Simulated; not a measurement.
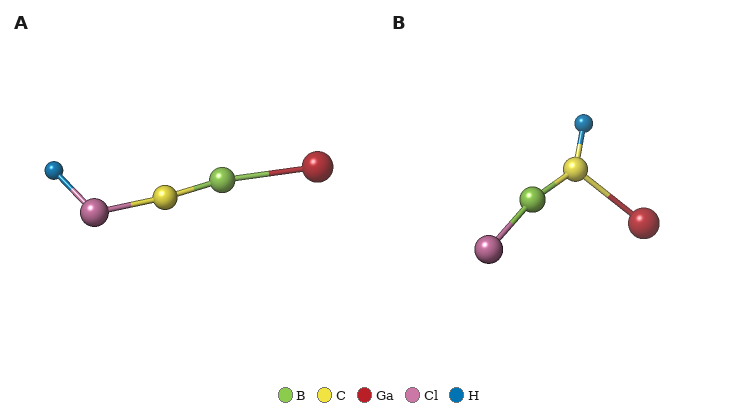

2 stationary structures of one formula. Geometries: PBE-D4/def2-SVP. Electronic energies: PBE-D4/def2-SVP, without zero-point energy. No frequency run is at hand to confirm each as a minimum.

Which structure is the most stable?

B is lowest (Cs); A lies 5.829 eV above it.

Timing: of two timed runs behind this (inputs of 5 atoms), the shorter needed 22 s of wall time and the longer 34 s, on 2 threads of Arm Neoverse V1. The hosts were shared, and the program was a development build.
